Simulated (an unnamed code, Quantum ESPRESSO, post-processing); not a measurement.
# Gate doping of 1T-CdF2, 2 layers, AB stacking, part 5 of 8

Wanted: induced charge and band edges of 1T-CdF2, 2 layers, AB stacking beside a charged plate.

Quantum ESPRESSO 7.5; plane-wave DFT, PBE, GBRV ultrasoft pseudopotentials; geometry by the unnamed code with PAW datasets.

So far. Step 7 (Ground state: charge 0.0128 e against a gate): The run needed 15 iterations to bring the estimated error under 1e-07 Ry. Step 8 (Density by pp.x): The density integrates to 51.987 electrons, as the 51.99 of the input ask.

### Step 11. Self-consistent run: charge 0.0385 e against a gate

The input, g2.in:

```
&control
  prefix = 'g2'
  outdir = './out'
  pseudo_dir = './pseudo'
  calculation = 'scf'
  tprnfor = .true.
  tefield = .true.
  dipfield = .true.
  gate = .true.
/
&system
  ibrav = 0
  nat = 6
  ntyp = 2
  ecutwfc = 40
  ecutrho = 200
  occupations = 'smearing'
  smearing = 'fd'
  degauss = 0.004
  edir = 3
  emaxpos = 0.181542
  eopreg = 0.01
  eamp = 0.0
  zgate = 0.193542
  block = .true.
  block_1 = 0.126804
  block_2 = 0.260281
  block_height = 2.0
  tot_charge = 0.0385
  nbnd = 32
/
&electrons
  conv_thr = 1e-07
  mixing_beta = 0.4
  electron_maxstep = 120
  mixing_mode = 'local-TF'
  startingpot = 'file'
/
ATOMIC_SPECIES
  F   18.9984  f_pbe_v1.4.uspp.F.UPF
  Cd  112.4140  cd_pbe_v1.uspp.F.UPF
CELL_PARAMETERS angstrom
  3.63092335103487 0.00000000000000 -0.00000000000000
  -1.81546167551744 3.14447186119032 -0.00000000000000
  -0.00000000000000 -0.00000000000000 29.96761579060000
ATOMIC_POSITIONS crystal
  F   0.666666666667 0.333333333333 0.410132113970
  Cd  -0.000000000000 0.000000000000 0.441622511800
  F   0.333333333333 0.666666666667 0.471863489303
  F   0.000000000000 -0.000000000000 0.528136519489
  Cd  0.333333333333 0.666666666667 0.558377479098
  F   0.666666666667 0.333333333333 0.589867886341
K_POINTS automatic
  12 12 1 0 0 0
```

Launch:

```bash
$ cp -r out/g1.save out/g2.save
$ OMP_NUM_THREADS=1 mpirun -n 4 pw.x -nk 4 -in g2.in > g2.out
```

The program printed:

```text
[banner, memory and clock lines left out]
Program PWSCF v.7.5 starts
[...]
Message from routine setup:
[...]
number of electrons       =        51.96
     number of Kohn-Sham states=           32
     kinetic-energy cutoff     =      40.0000  Ry
     charge density cutoff     =     200.0000  Ry
[...]
number of k points=    19  Fermi-Dirac smearing, width (Ry)=  0.0040
[...]
Dense  grid:   110403 G-vectors     FFT dimensions: (  36,  36, 256)
[...]
The initial density is read from file :
[...]
negative rho (up, down):  4.257E-02 0.000E+00
[...]
Starting wfcs are   34 randomized atomic wfcs
[...]
negative rho (up, down):  4.246E-02 0.000E+00
[...]
estimated scf accuracy    <       0.00610007 Ry
[...]
negative rho (up, down):  4.247E-02 0.000E+00
[...]
estimated scf accuracy    <       0.00468626 Ry
[...]
negative rho (up, down):  4.285E-02 0.000E+00
[...]
estimated scf accuracy    <       0.00277804 Ry
[...]
negative rho (up, down):  4.321E-02 0.000E+00
[...]
estimated scf accuracy    <       0.00120579 Ry
[...]
negative rho (up, down):  4.346E-02 0.000E+00
[...]
estimated scf accuracy    <       0.00062882 Ry
[...]
negative rho (up, down):  4.316E-02 0.000E+00
[...]
estimated scf accuracy    <       0.00013240 Ry
[...]
negative rho (up, down):  4.302E-02 0.000E+00
[...]
estimated scf accuracy    <       0.00006824 Ry
[...]
negative rho (up, down):  4.253E-02 0.000E+00
[...]
estimated scf accuracy    <       0.00002894 Ry
[...]
negative rho (up, down):  4.240E-02 0.000E+00
[...]
estimated scf accuracy    <       0.00003518 Ry
[...]
negative rho (up, down):  4.238E-02 0.000E+00
[...]
estimated scf accuracy    <       0.00001091 Ry
[...]
negative rho (up, down):  4.236E-02 0.000E+00
[...]
estimated scf accuracy    <       0.00000266 Ry
[...]
negative rho (up, down):  4.239E-02 0.000E+00
[...]
estimated scf accuracy    <       0.00000195 Ry
[...]
negative rho (up, down):  4.240E-02 0.000E+00
[...]
estimated scf accuracy    <       0.00000112 Ry
[...]
negative rho (up, down):  4.241E-02 0.000E+00
[...]
estimated scf accuracy    <       0.00000070 Ry
[...]
negative rho (up, down):  4.249E-02 0.000E+00
[...]
estimated scf accuracy    <       0.00000057 Ry
[...]
negative rho (up, down):  4.254E-02 0.000E+00
[...]
estimated scf accuracy    <       0.00000034 Ry
[...]
negative rho (up, down):  4.257E-02 0.000E+00
[...]
Total length         56.0643 bohr
[...]
estimated scf accuracy    <       0.00000021 Ry
[...]
negative rho (up, down):  4.259E-02 0.000E+00
[...]
Computed dipole along edir(3) :
[...]
Dipole                0.4690 Ry au,          1.1921 Debye
        Dipole field          0.0026 Ry au,
        Potential amp.       -0.2862 Ry
        Total length         56.0643 bohr
[...]
the Fermi energy is    -5.7873 ev
!    total energy              =    -418.36202252 Ry
     estimated scf accuracy    <       0.00000007 Ry
     smearing contrib. (-TS)   =      -0.00077173 Ry
     internal energy E=F+TS    =    -418.36125079 Ry
[...]
one-electron contribution =   -4886.81947025 Ry
     hartree contribution      =    2465.83966925 Ry
     xc contribution           =    -116.36433074 Ry
     ewald contribution        =    2111.68888451 Ry
     electric field correction =       0.00119720 Ry
     gate field correction     =       7.29279924 Ry
     convergence has been achieved in  18 iterations
     negative rho (up, down):  4.259E-02 0.000E+00
[...]
Total force =     0.015050     Total SCF correction =     0.000967
[...]
```

Read from the output:

```
Fermi energy : -5.787 eV
```

### Step 12. Valence density

The input, g2.rho.in:

```
&inputpp
  prefix = 'g2'
  outdir = './out'
  filplot = 'g2.rho.dat'
  plot_num = 0
/
```

Launch:

```bash
$ OMP_NUM_THREADS=1 mpirun -n 4 pp.x -in g2.rho.in > g2.rho.out
```

Numbers from this step:

* electrons by integration: 51.96 e

### Step 13. Electrostatic potential

The vacuum level is read from the electrostatic potential (plot_num = 11), averaged over planes.

The input, g2.pot.in:

```
&inputpp
  prefix = 'g2'
  outdir = './out'
  filplot = 'g2.pot.dat'
  plot_num = 11
/
```

Launch:

```bash
$ OMP_NUM_THREADS=1 mpirun -n 4 pp.x -in g2.pot.in > g2.pot.out
```

### Step 14. Band structure: charge 0.0385 e against a gate

The input, g2.bands.in:

```
&control
  prefix = 'g2.bands'
  outdir = './out'
  pseudo_dir = './pseudo'
  calculation = 'bands'
  tefield = .true.
  dipfield = .true.
  gate = .true.
/
&system
  ibrav = 0
  nat = 6
  ntyp = 2
  ecutwfc = 40
  ecutrho = 200
  occupations = 'smearing'
  smearing = 'fd'
  degauss = 0.004
  edir = 3
  emaxpos = 0.181542
  eopreg = 0.01
  eamp = 0.0
  zgate = 0.193542
  block = .true.
  block_1 = 0.126804
  block_2 = 0.260281
  block_height = 2.0
  tot_charge = 0.0385
  nbnd = 32
/
&electrons
  conv_thr = 1e-07
  mixing_beta = 0.4
  electron_maxstep = 120
  mixing_mode = 'local-TF'
/
ATOMIC_SPECIES
  F   18.9984  f_pbe_v1.4.uspp.F.UPF
  Cd  112.4140  cd_pbe_v1.uspp.F.UPF
CELL_PARAMETERS angstrom
  3.63092335103487 0.00000000000000 -0.00000000000000
  -1.81546167551744 3.14447186119032 -0.00000000000000
  -0.00000000000000 -0.00000000000000 29.96761579060000
ATOMIC_POSITIONS crystal
  F   0.666666666667 0.333333333333 0.410132113970
  Cd  -0.000000000000 0.000000000000 0.441622511800
  F   0.333333333333 0.666666666667 0.471863489303
  F   0.000000000000 -0.000000000000 0.528136519489
  Cd  0.333333333333 0.666666666667 0.558377479098
  F   0.666666666667 0.333333333333 0.589867886341
K_POINTS crystal_b
4
  0.0000000000 0.0000000000 0.0000000000 14
  0.5000000000 0.0000000000 0.0000000000 14
  0.3333333333 0.3333333333 0.0000000000 14
  0.0000000000 0.0000000000 0.0000000000 1
```

Launch:

```bash
$ cp -r out/g2.save out/g2.bands.save
$ cp out/g2.xml out/g2.bands.xml
$ OMP_NUM_THREADS=1 mpirun -n 4 pw.x -nk 4 -in g2.bands.in > g2.bands.out
```

The program printed:

```text
[banner, memory and clock lines left out]
Program PWSCF v.7.5 starts
[citation notice left out]

[...]
Message from routine setup:
[...]
bravais-lattice index     =            0
     lattice parameter (alat)  =       6.8615  a.u.
     unit-cell volume          =    2308.9450 (a.u.)^3
     number of atoms/cell      =            6
     number of atomic types    =            2
     number of electrons       =        51.96
     number of Kohn-Sham states=           32
     kinetic-energy cutoff     =      40.0000  Ry
     charge density cutoff     =     200.0000  Ry
     Exchange-correlation= SLA  PW   PBE  PBE
                           (   1   4   3   4   0   0   0)

[...]
PseudoPot. # 1 for F  read from file:
     ./pseudo/f_pbe_v1.4.uspp.F.UPF
     Pseudo is Ultrasoft, Zval =  7.0
     Generated by new atomic code, or converted to UPF format
     Using radial grid of  799 points,  4 beta functions with:
                l(1) =   0
                l(2) =   0
                l(3) =   1
                l(4) =   1
     Q(r) pseudized with  8 coefficients,  rinner =    0.950   0.950   0.950

     PseudoPot. # 2 for Cd read from file:
     ./pseudo/cd_pbe_v1.uspp.F.UPF
     Pseudo is Ultrasoft + core correction, Zval = 12.0
     Generated by new atomic code, or converted to UPF format
     Using radial grid of  889 points,  6 beta functions with:
                l(1) =   0
                l(2) =   0
                l(3) =   1
                l(4) =   1
                l(5) =   2
                l(6) =   2
     Q(r) pseudized with  6 coefficients,  rinner =    1.000   1.000   1.000
                                                       1.000   1.000

     atomic species   valence    mass     pseudopotential
     F                 7.00    18.99840     F ( 1.00)
     Cd               12.00   112.41400     Cd( 1.00)

      6 Sym. Ops. (no inversion) found ( 6 have fractional translation)

                                    s                        frac. trans.

      isym =  1     identity

 cryst.   s( 1) = (     1          0          0      )
                  (     0          1          0      )
                  (     0          0          1      )

 cart.    s( 1) = (  1.0000000 -0.0000000  0.0000000 )
                  (  0.0000000  1.0000000  0.0000000 )
                  (  0.0000000  0.0000000  1.0000000 )

      isym =  2     120 deg rotation - cryst. axis [0,0,1]

 cryst.   s( 2) = (     0          1          0      )
                  (    -1         -1          0      )
                  (     0          0          1      )

 cart.    s( 2) = ( -0.5000000 -0.8660254  0.0000000 )
                  (  0.8660254 -0.5000000  0.0000000 )
                  (  0.0000000  0.0000000  1.0000000 )

      isym =  3     120 deg rotation - cryst. axis [0,0,-1]

 cryst.   s( 3) = (    -1         -1          0      )
                  (     1          0          0      )
                  (     0          0          1      )

 cart.    s( 3) = ( -0.5000000  0.8660254  0.0000000 )
                  ( -0.8660254 -0.5000000  0.0000000 )
                  (  0.0000000  0.0000000  1.0000000 )

      isym =  4     inv. 180 deg rotation - cart. axis [1,0,0]

 cryst.   s( 4) = (    -1          0          0      )
                  (     1          1          0      )
                  (     0          0          1      )

 cart.    s( 4) = ( -1.0000000 -0.0000000  0.0000000 )
                  (  0.0000000  1.0000000  0.0000000 )
                  (  0.0000000  0.0000000  1.0000000 )

      isym =  5     inv. 180 deg rotation - cryst. axis [0,1,0]

 cryst.   s( 5) = (     1          1          0      )
                  (     0         -1          0      )
                  (     0          0          1      )

 cart.    s( 5) = (  0.5000000  0.8660254  0.0000000 )
                  (  0.8660254 -0.5000000  0.0000000 )
                  (  0.0000000  0.0000000  1.0000000 )

      isym =  6     inv. 180 deg rotation - cryst. axis [1,1,0]

 cryst.   s( 6) = (     0         -1          0      )
                  (    -1          0          0      )
                  (     0          0          1      )

 cart.    s( 6) = (  0.5000000 -0.8660254  0.0000000 )
                  ( -0.8660254 -0.5000000  0.0000000 )
                  (  0.0000000  0.0000000  1.0000000 )

[...]
number of k points=    43  Fermi-Dirac smearing, width (Ry)=  0.0040
[...]
Dense  grid:   110403 G-vectors     FFT dimensions: (  36,  36, 256)

     Smooth grid:    78871 G-vectors     FFT dimensions: (  27,  27, 240)

     Adding charged plate to compensate the charge of the system - add_gatefield
     see PRB 89, 245406 (2014), works only for 2D systems perpendicular to z
                                i.e. 3rd lattice vector is (0,0,c)

        prefactor of the potential in [Ha a.u.]:     0.005933
               position of the gate within cell:     0.19354
         ion-gate + gate-gate contribution to the total energy:     7.292799
                         gate-gate contribution:     0.002156

        Adding potential to prevent charge spilling into region of the gate
        Potential is linearly increased and decreased within the first/last eopreg of block_size
        block_size =  0.13348 in units of unit cell length
        block_height =  2.00000 in Ry

     Check: negative core charge=   -0.000001

     The potential is recalculated from file :
     ./out/g2.bands.save/charge-density

     negative rho (up, down):  4.259E-02 0.000E+00

     Adding external electric field

     Computed dipole along edir(3) :
        Elec. dipole         -2.9864 Ry au,         -7.5907 Debye
        Ion. dipole          -2.9838 Ry au,         -7.5842 Debye
        Dipole                0.4690 Ry au,          1.1921 Debye
        Dipole field          0.0026 Ry au,

        Potential amp.       -0.2862 Ry
        Total length         56.0643 bohr

     Starting wfcs are   34 randomized atomic wfcs

     Band Structure Calculation
     Davidson diagonalization with overlap

     Computing kpt #:     1  of    11 on this pool

     Computing kpt #:     2  of    11 on this pool

     Computing kpt #:     3  of    11 on this pool

     Computing kpt #:     4  of    11 on this pool

     Computing kpt #:     5  of    11 on this pool

     Computing kpt #:     6  of    11 on this pool

     Computing kpt #:     7  of    11 on this pool

     Computing kpt #:     8  of    11 on this pool

     Computing kpt #:     9  of    11 on this pool

     Computing kpt #:    10  of    11 on this pool

     Computing kpt #:    11  of    11 on this pool

     ethr =  1.92E-10,  avg # of iterations = 73.2

     End of band structure calculation

          k = 0.0000 0.0000 0.0000 (  9751 PWs)   bands (ev):

   -26.5937 -26.1852 -25.7613 -25.5453 -11.5243 -11.5243 -11.3514 -11.3514
   -11.2490 -10.6631 -10.4986 -10.4986 -10.3605 -10.3605  -8.0817  -7.4905
    -7.4505  -7.4505  -7.0829  -7.0829  -7.0633  -6.5211  -6.1563  -6.1563
    -5.9838  -5.9838  -2.5122  -1.2050   1.6749   2.1781   2.5342   2.9623

          k = 0.0357 0.0206 0.0000 (  9750 PWs)   bands (ev):

   -26.5909 -26.1838 -25.7622 -25.5463 -11.5188 -11.5156 -11.3485 -11.3453
   -11.2394 -10.6601 -10.5029 -10.5006 -10.3643 -10.3620  -8.1174  -7.4891
    -7.4568  -7.4302  -7.1791  -7.0872  -6.9911  -6.5188  -6.1700  -6.1587
    -5.9975  -5.9858  -2.4717  -1.1781   1.6965   2.1980   2.5539   2.9808

[...]
```

This step gave:

| Property | Result |
| --- | --- |
| valence top, on the run's zero | -5.933 eV |
| conduction bottom, on the run's zero | -2.512 eV |
| gap by band count | 3.420 eV |

Band numbers count within the set of bands kept for display. The electronic bands at the labelled points (eV, zero at the Fermi level; v1 is the highest filled band, c1 the lowest empty one):

```csv
point,v4,v3,v2,v1,c1,c2
Γ,-0.37,-0.37,-0.20,-0.20,3.28,4.58
M,-0.70,-0.42,-0.37,-0.15,6.97,7.25
K,-0.58,-0.55,-0.43,-0.29,7.40,7.58
Γ,-0.37,-0.37,-0.20,-0.20,3.28,4.58
```

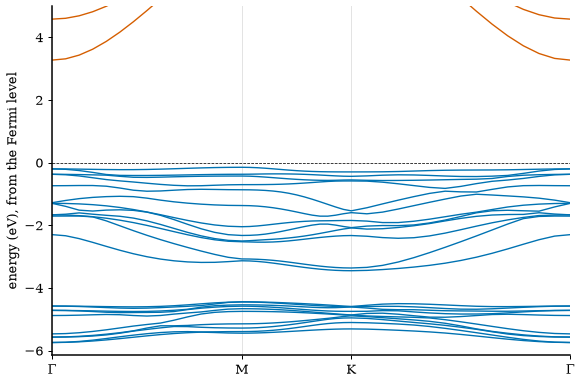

Electronic bands along the path; lines of filled and empty bands in two colours.

Along this path the valence top lies at M and the conduction bottom at Γ. The valence levels at M and Γ lie only 0.05 eV apart, so strain, functional or spin-orbit coupling can change their order.

### Step 15. Induced charge

The planar mean oscillates, so the rows of the table below give means over windows of 2 Å about each position, cut where the curve ends. Its maxima inside the range that stand out by 2 % of the span (Å: e/Å³): 12.1: -0.00126, 13.1: -1.3e-4, 13.8: 2.6e-4, 14.7: 1.1e-5, 17.3: 2.5e-5. Its minima: 11.7: -0.00189, 12.4: -0.00206, 13.5: -3.4e-4, 14.2: -4.6e-4, 15.9: -3.1e-4, 17.7: -9.1e-5.

Table of planar mean by z; means over each step:

```
z (Å)  planar mean (e/Å³)
    6             -2.8e-9
    8             -5.9e-7
   10             -1.4e-4
   12            -0.00132
   14             -1.1e-4
   16             -9.8e-5
   18             -1.8e-5
   20             -1.3e-7
```

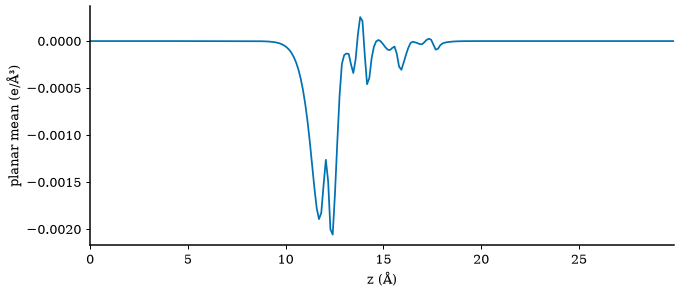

Planar mean, plotted against z.

The running integral, electrons below z by z:

```
z (Å)  running integral, electrons below z (e/Å²)
    8                                     -8.8e-8
   10                                     -2.4e-5
   12                                    -0.00178
   14                                    -0.00300
   16                                    -0.00329
   18                                    -0.00337
   20                                    -0.00337
   22                                    -0.00337
   24                                    -0.00337
   26                                    -0.00337
   28                                    -0.00337
```

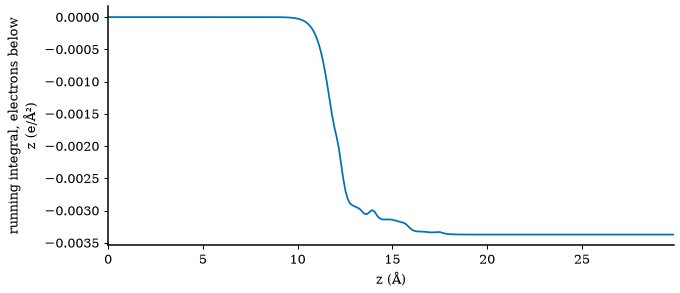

Running integral, electrons below z against z.

(Continued in part 6 of 8.)

[Logs are printed without paths, hosts, clocks, repeated set-up lines and the standing remarks that a program may print on its own settings, such as how far it seeks lower states.]

[Hosts, paths, dates, database ids (printed as entryN), source tags and the programs' standing remarks are cut or masked in the printed files.]

[Maps of the electrostatic potential energy from the unnamed code leave out the sawtooth potential of an applied field or a dipole correction, so their vacuum need not be flat; planar profiles and work functions include it.]
